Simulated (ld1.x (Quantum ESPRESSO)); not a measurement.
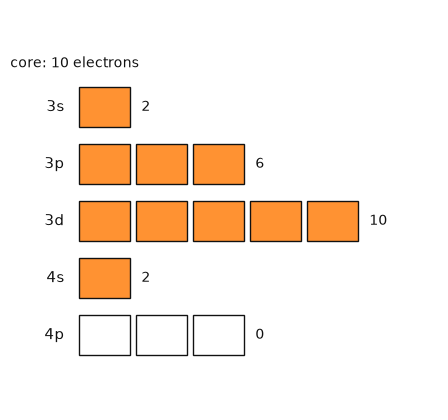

The valence shells of the reference configuration: a box for each of the 2l + 1 orbitals, shaded by the share of the shell that is filled, with the electron count at the right.

Pseudopotential generation: Zn (part 1 of 2)

- system: zinc (Zn, Z = 30), core [Ne], reference valence 3s2 3p6 3d10 4s2 4p0, valence charge 20.
- method: TM potential, BP86, scalar-relativistic, made with ld1.x (Quantum ESPRESSO) 7.5

## The input
```
 &input
   title='Zn', zed=30., rel=1, dft='BP', iswitch=3,
   config='[Ar] 3d10 4s2 4p0 4f-2',
   nld=4, rlderiv=1.50, eminld=-12.0, emaxld=5.0, deld=0.04
 /
 &inputp
   pseudotype=2, tm=.true., lloc=0,
   nlcc=.true., rcore=0.80,
   file_pseudopw='Zn.UPF', file_wfcaegen='ae.wfc', file_wfcncgen='nc.wfc', file_beta='beta', file_chi='chi'
 /
4
3P  2  1   6.00   0.00  1.15  1.15  0.0
3D  3  2  10.00   0.00  1.35  1.35  0.0
4F  4  3  -2.00  -0.15  1.00  1.00  0.0
3S  1  0   2.00   0.00  0.90  0.90  0.0
 &test
   configts(1)='3s2 3p6 3d10 4s2 4p0'
 /
```

## Input of the test run
```
 &input
   title='Zn', zed=30., rel=1, dft='BP', iswitch=2,
   config='[Ar] 3d10 4s2 4p0 4f-2'
 /
 &test
   file_pseudo='Zn.UPF', nconf=8,
   configts(1)='3s2 3p6 3d10 4s2 4p0',
   configts(2)='3s2 3p6 3d10 4s1 4p0',
   configts(3)='3s2 3p6 3d10 4s0 4p0',
   configts(4)='3s2 3p6 3d9 4s0 4p0',
   configts(5)='3s2 3p5 3d10 4s2 4p0',
   configts(6)='3s1 3p6 3d10 4s2 4p0',
   configts(7)='3s2 3p6 3d10 4s0 4p1',
   configts(8)='3s2 3p6 3d9 4s2 4p1'
 /
```

Command:
```bash
ld1.x < Zn.in > Zn.out
```

## The program's output
```
     Program LD1 v.7.5
     --------------------------- All-electron run ----------------------------

     Zn
     scalar relativistic calculation

     atomic number is 30.00
     dft =BP   lsd =0 sic =0 latt =0  beta=0.20 tr2=1.0E-14
     Exchange-correlation= BP
                           (   1   1   1   1   0   0   0)
     mesh =1201 r(mesh) =  99.36527 a.u. xmin = -7.00 dx = 0.01250
     1 Ry =  13.60569312 eV, c = 137.03599908

     n l     nl                  e(Ry)          e(Ha)          e(eV)
     1 0     1S 1( 2.00)      -700.3497      -350.1749     -9528.7432
     2 0     2S 1( 2.00)       -85.1722       -42.5861     -1158.8273
     2 1     2P 1( 6.00)       -73.8276       -36.9138     -1004.4759
     3 0     3S 1( 2.00)        -9.5064        -4.7532      -129.3411
     3 1     3P 1( 6.00)        -6.1386        -3.0693       -83.5201
     3 2     3D 1(10.00)        -0.7563        -0.3781       -10.2895
     4 0     4S 1( 2.00)        -0.4528        -0.2264        -6.1609
     4 1     4P 1( 0.00)        -0.0882        -0.0441        -1.2006

     final scf error:  2.8E-15 reached in  27 iterations

     Etot =   -3593.124449 Ry,   -1796.562224 Ha,  -48886.948602 eV

     Ekin =    3650.293460 Ry,    1825.146730 Ha,   49664.772625 eV
     Encl =   -8657.023887 Ry,   -4328.511944 Ha, -117784.810372 eV
     Eh   =    1557.729780 Ry,     778.864890 Ha,   21193.993350 eV
     Exc  =    -144.123801 Ry,     -72.061900 Ha,   -1960.904205 eV

     normalization and overlap integrals

     s(1S/1S) =  1.000000  <r> =   0.0503  <r2> =    0.0034  r(max) =   0.0329
     s(2S/2S) =  1.000000  <r> =   0.2262  <r2> =    0.0603  r(max) =   0.1894
     s(2P/2P) =  1.000000  <r> =   0.1982  <r2> =    0.0482  r(max) =   0.1513
     s(3S/3S) =  1.000000  <r> =   0.6809  <r2> =    0.5360  r(max) =   0.5908
     s(3P/3P) =  1.000000  <r> =   0.7132  <r2> =    0.6015  r(max) =   0.5908
     s(3D/3D) =  1.000000  <r> =   0.9120  <r2> =    1.1340  r(max) =   0.5691
     s(4S/4S) =  1.000000  <r> =   2.6391  <r2> =    8.1714  r(max) =   2.0882
     s(4P/4P) =  1.000000  <r> =   4.2091  <r2> =   21.9402  r(max) =   3.0383

     ------------------------ End of All-electron run ------------------------

     --------------------- Generating NC pseudopotential ---------------------

      Generating local pot.: lloc=0, matching radius rcloc =   0.9000

      Computing core charge for nlcc:

       r > 0.81 : true rho core
       r < 0.81 : rho core = a sin(br)/r    a=   0.10  b=   3.72

      Integrated core pseudo-charge :   1.97

      Wfc   3P  rcut= 1.160  Using Troullier-Martins method

      Wfc   3D  rcut= 1.348  Using Troullier-Martins method

      Wfc   4F  rcut= 0.999  Using Troullier-Martins method

     ------------------- End of pseudopotential generation -------------------

     --------------------------- All-electron run ----------------------------

     Zn
     scalar relativistic calculation

     atomic number is 30.00
     dft =BP   lsd =0 sic =0 latt =0  beta=0.20 tr2=1.0E-14
     Exchange-correlation= BP
                           (   1   1   1   1   0   0   0)
     mesh =1201 r(mesh) =  99.36527 a.u. xmin = -7.00 dx = 0.01250
     1 Ry =  13.60569312 eV, c = 137.03599908

     n l     nl                  e(Ry)          e(Ha)          e(eV)
     1 0     1S 1( 2.00)      -700.3497      -350.1749     -9528.7432
     2 0     2S 1( 2.00)       -85.1722       -42.5861     -1158.8273
     2 1     2P 1( 6.00)       -73.8276       -36.9138     -1004.4759
     3 0     3S 1( 2.00)        -9.5064        -4.7532      -129.3411
     3 1     3P 1( 6.00)        -6.1386        -3.0693       -83.5201
     3 2     3D 1(10.00)        -0.7563        -0.3781       -10.2895
     4 0     4S 1( 2.00)        -0.4528        -0.2264        -6.1609
     4 1     4P 1( 0.00)        -0.0882        -0.0441        -1.2006

     final scf error:  2.8E-15 reached in  27 iterations

     Etot =   -3593.124449 Ry,   -1796.562224 Ha,  -48886.948602 eV

     Ekin =    3650.293460 Ry,    1825.146730 Ha,   49664.772625 eV
     Encl =   -8657.023887 Ry,   -4328.511944 Ha, -117784.810372 eV
     Eh   =    1557.729780 Ry,     778.864890 Ha,   21193.993350 eV
     Exc  =    -144.123801 Ry,     -72.061900 Ha,   -1960.904205 eV

     normalization and overlap integrals

     s(1S/1S) =  1.000000  <r> =   0.0503  <r2> =    0.0034  r(max) =   0.0329
     s(2S/2S) =  1.000000  <r> =   0.2262  <r2> =    0.0603  r(max) =   0.1894
     s(2P/2P) =  1.000000  <r> =   0.1982  <r2> =    0.0482  r(max) =   0.1513
     s(3S/3S) =  1.000000  <r> =   0.6809  <r2> =    0.5360  r(max) =   0.5908
     s(3P/3P) =  1.000000  <r> =   0.7132  <r2> =    0.6015  r(max) =   0.5908
     s(3D/3D) =  1.000000  <r> =   0.9120  <r2> =    1.1340  r(max) =   0.5691
     s(4S/4S) =  1.000000  <r> =   2.6391  <r2> =    8.1714  r(max) =   2.0882
     s(4P/4P) =  1.000000  <r> =   4.2091  <r2> =   21.9402  r(max) =   3.0383

     ------------------------ End of All-electron run ------------------------

     Computing logarithmic derivative in   1.49941
     Message from routine run_pseudo:
     Warning: convergence not achieved
     Computing logarithmic derivative in   1.49941
     Computing the partial wave expansion
       no projector for channel:   0
     R is outside the sphere for l=    1 j= 0.00
     R is outside the sphere for l=    2 j= 0.00
     R is outside the sphere for l=    3 j= 0.00

     ---------------------- Testing the pseudopotential ----------------------

     Zn
     scalar relativistic calculation

     atomic number is 30.00   valence charge is 20.00
     dft =BP   lsd =0 sic =0 latt =0  beta=0.20 tr2=1.0E-14
     mesh =1201 r(mesh) =  99.36527 xmin = -7.00 dx = 0.01250

     n l     nl             e AE (Ry)        e PS (Ry)    De AE-PS (Ry)
     1 0     3S   1( 2.00)       -9.50639       -9.50645        0.00006
     2 1     3P   1( 6.00)       -6.13861       -6.13862        0.00001
     3 2     3D   1(10.00)       -0.75627       -0.75627        0.00001
     2 0     4S   1( 2.00)       -0.45282       -0.47746        0.02464  !
     3 1     4P   1( 0.00)       -0.08825       -0.09064        0.00240

     eps = 9.5E-13  iter =201

     Etot =   -3593.124449 Ry,   -1796.562224 Ha,  -48886.948602 eV
     Etotps =  -445.532148 Ry,    -222.766074 Ha,   -6061.773688 eV

     Ekin =     241.515850 Ry,     120.757925 Ha,    3285.990535 eV
     Encl =    -958.434585 Ry,    -479.217293 Ha,  -13040.166848 eV
     Ehrt =     392.597641 Ry,     196.298821 Ha,    5341.563024 eV
     Ecxc =     -42.526701 Ry,     -21.263351 Ha,    -578.605248 eV
     (Ecc =      -0.783692 Ry,      -0.391846 Ha,     -10.662669 eV)
     Epseu=     -78.684352 Ry,     -39.342176 Ha,   -1070.555153 eV

     ---------------------- End of pseudopotential test ----------------------
```

## Output of the test run (extracts)
```
     ---------------------- Testing the pseudopotential ----------------------

     Zn
     scalar relativistic calculation

     atomic number is 30.00   valence charge is 20.00
     dft =BP   lsd =0 sic =0 latt =0  beta=0.20 tr2=1.0E-14
     mesh =1201 r(mesh) =  99.36527 xmin = -7.00 dx = 0.01250

     n l     nl             e AE (Ry)        e PS (Ry)    De AE-PS (Ry)
     1 0     3S   1( 2.00)       -9.50639       -9.50645        0.00006
     2 1     3P   1( 6.00)       -6.13861       -6.13862        0.00001
     3 2     3D   1(10.00)       -0.75627       -0.75627        0.00001
     2 0     4S   1( 2.00)       -0.45282       -0.47746        0.02464  !
     3 1     4P   1( 0.00)       -0.08825       -0.09064        0.00240

     eps = 2.7E-13  iter =201

     Etot =   -3593.124449 Ry,   -1796.562224 Ha,  -48886.948603 eV
     Etotps =  -445.532148 Ry,    -222.766074 Ha,   -6061.773688 eV

     Ekin =     241.515850 Ry,     120.757925 Ha,    3285.990535 eV
     Encl =    -958.434585 Ry,    -479.217293 Ha,  -13040.166848 eV
     Ehrt =     392.597641 Ry,     196.298821 Ha,    5341.563024 eV
     Ecxc =     -42.526701 Ry,     -21.263351 Ha,    -578.605248 eV
     (Ecc =      -0.783692 Ry,      -0.391846 Ha,     -10.662669 eV)
     Epseu=     -78.684352 Ry,     -39.342176 Ha,   -1070.555153 eV

     ---------------------- End of pseudopotential test ----------------------

     ---------------------- Testing the pseudopotential ----------------------

     Zn
     scalar relativistic calculation

     atomic number is 30.00   valence charge is 20.00
     dft =BP   lsd =0 sic =0 latt =0  beta=0.20 tr2=1.0E-14
     mesh =1201 r(mesh) =  99.36527 xmin = -7.00 dx = 0.01250

     n l     nl             e AE (Ry)        e PS (Ry)    De AE-PS (Ry)
     1 0     3S   1( 2.00)      -10.21831      -10.25031        0.03200  !
     2 1     3P   1( 6.00)       -6.85157       -6.88323        0.03166  !
     3 2     3D   1(10.00)       -1.46464       -1.49635        0.03171  !
     2 0     4S   1( 1.00)       -1.04316       -1.10929        0.06613  !
     3 1     4P   1( 0.00)       -0.57847       -0.62179        0.04333  !

     eps = 7.8E-15  iter = 48

     Etot =   -3592.383187 Ry,   -1796.191594 Ha,  -48876.863223 eV
     Etotps =  -444.746511 Ry,    -222.373255 Ha,   -6051.084546 eV
     dEtot_ae =       0.741262 Ry
     dEtot_ps =       0.785637 Ry,   Delta E=      -0.044376 Ry

     Ekin =     242.119921 Ry,     121.059961 Ha,    3294.209345 eV
     Encl =    -943.886384 Ry,    -471.943192 Ha,  -12842.228490 eV
     Ehrt =     378.214787 Ry,     189.107394 Ha,    5145.874328 eV
     Ecxc =     -41.989249 Ry,     -20.994625 Ha,    -571.292841 eV
     (Ecc =      -0.783692 Ry,      -0.391846 Ha,     -10.662669 eV)
     Epseu=     -79.205585 Ry,     -39.602793 Ha,   -1077.646888 eV

     ---------------------- End of pseudopotential test ----------------------

     ---------------------- Testing the pseudopotential ----------------------

     Zn
     scalar relativistic calculation

     atomic number is 30.00   valence charge is 20.00
     dft =BP   lsd =0 sic =0 latt =0  beta=0.20 tr2=1.0E-14
     mesh =1201 r(mesh) =  99.36527 xmin = -7.00 dx = 0.01250

     n l     nl             e AE (Ry)        e PS (Ry)    De AE-PS (Ry)
     1 0     3S   1( 2.00)      -11.03610      -11.10632        0.07022  !
     2 1     3P   1( 6.00)       -7.67045       -7.73965        0.06920  !
     3 2     3D   1(10.00)       -2.27420       -2.34395        0.06975  !
     2 0     4S   1( 0.00)       -1.68087       -1.81816        0.13729  !
     3 1     4P   1( 0.00)       -1.12915       -1.25081        0.12166  !

     eps = 5.4E-15  iter =103

     Etot =   -3591.021806 Ry,   -1795.510903 Ha,  -48858.340691 eV
     Etotps =  -443.288041 Ry,    -221.644021 Ha,   -6031.241051 eV
     dEtot_ae =       2.102643 Ry
     dEtot_ps =       2.244107 Ry,   Delta E=      -0.141465 Ry

     Ekin =     242.812400 Ry,     121.406200 Ha,    3303.631000 eV
     Encl =    -927.180431 Ry,    -463.590215 Ha,  -12614.932410 eV
     Ehrt =     362.453782 Ry,     181.226891 Ha,    4931.434933 eV
     Ecxc =     -41.398729 Ry,     -20.699365 Ha,    -563.258407 eV
     (Ecc =      -0.783692 Ry,      -0.391846 Ha,     -10.662669 eV)
     Epseu=     -79.975063 Ry,     -39.987532 Ha,   -1088.116167 eV

     ---------------------- End of pseudopotential test ----------------------

     ---------------------- Testing the pseudopotential ----------------------

     Zn
     scalar relativistic calculation

     atomic number is 30.00   valence charge is 20.00
     dft =BP   lsd =0 sic =0 latt =0  beta=0.20 tr2=1.0E-14
     mesh =1201 r(mesh) =  99.36527 xmin = -7.00 dx = 0.01250

     n l     nl             e AE (Ry)        e PS (Ry)    De AE-PS (Ry)
     1 0     3S   1( 2.00)      -12.57583      -12.65548        0.07964  !
     2 1     3P   1( 6.00)       -9.19494       -9.27339        0.07845  !
     3 2     3D   1( 9.00)       -3.73236       -3.80393        0.07157  !
     2 0     4S   1( 0.00)       -2.58708       -2.77058        0.18350  !
     3 1     4P   1( 0.00)       -1.92331       -2.08209        0.15878  !

     eps = 4.0E-13  iter =201

     Etot =   -3588.037206 Ry,   -1794.018603 Ha,  -48817.733133 eV
     Etotps =  -440.231527 Ry,    -220.115764 Ha,   -5989.655063 eV
     dEtot_ae =       5.087243 Ry
     dEtot_ps =       5.300621 Ry,   Delta E=      -0.213378 Ry

     Ekin =     237.485608 Ry,     118.742804 Ha,    3231.156301 eV
     Encl =    -894.753331 Ry,    -447.376666 Ha,  -12173.739245 eV
     Ehrt =     335.872690 Ry,     167.936345 Ha,    4569.780753 eV
     Ecxc =     -39.861758 Ry,     -19.930879 Ha,    -542.346850 eV
     (Ecc =      -0.783692 Ry,      -0.391846 Ha,     -10.662669 eV)
     Epseu=     -78.974736 Ry,     -39.487368 Ha,   -1074.506023 eV

     ---------------------- End of pseudopotential test ----------------------

     ---------------------- Testing the pseudopotential ----------------------

     Zn
     scalar relativistic calculation

     atomic number is 30.00   valence charge is 20.00
     dft =BP   lsd =0 sic =0 latt =0  beta=0.20 tr2=1.0E-14
     mesh =1201 r(mesh) =  99.36527 xmin = -7.00 dx = 0.01250

     n l     nl             e AE (Ry)        e PS (Ry)    De AE-PS (Ry)
     1 0     3S   1( 2.00)      -10.84070      -10.86776        0.02705  !
     2 1     3P   1( 5.00)       -7.45992       -7.48119        0.02127  !
     3 2     3D   1(10.00)       -2.00266       -2.01371        0.01104  !
     2 0     4S   1( 2.00)       -1.18991       -1.24463        0.05472  !
     3 1     4P   1( 0.00)       -0.67242       -0.69805        0.02563  !

     eps = 3.0E-13  iter =201

     Etot =   -3586.351386 Ry,   -1793.175693 Ha,  -48794.796394 eV
     Etotps =  -438.745554 Ry,    -219.372777 Ha,   -5969.437373 eV
     dEtot_ae =       6.773062 Ry
     dEtot_ps =       6.786594 Ry,   Delta E=      -0.013532 Ry

     Ekin =     245.705311 Ry,     122.852655 Ha,    3342.991056 eV
     Encl =    -930.079615 Ry,    -465.039807 Ha,  -12654.377821 eV
     Ehrt =     368.002285 Ry,     184.001142 Ha,    5006.926157 eV
     Ecxc =     -41.110925 Ry,     -20.555462 Ha,    -559.342623 eV
     (Ecc =      -0.783692 Ry,      -0.391846 Ha,     -10.662669 eV)
     Epseu=     -81.262611 Ry,     -40.631305 Ha,   -1105.634143 eV

     ---------------------- End of pseudopotential test ----------------------
```

(Continued in part 2.) Outcome of the run: generated; the pseudo-atom misses its reference levels by up to 0.34 eV (4s, which has no pseudo-wave of its own).

Timing: the calculation behind this took 2.7 s of wall time on one thread (processor not recorded).
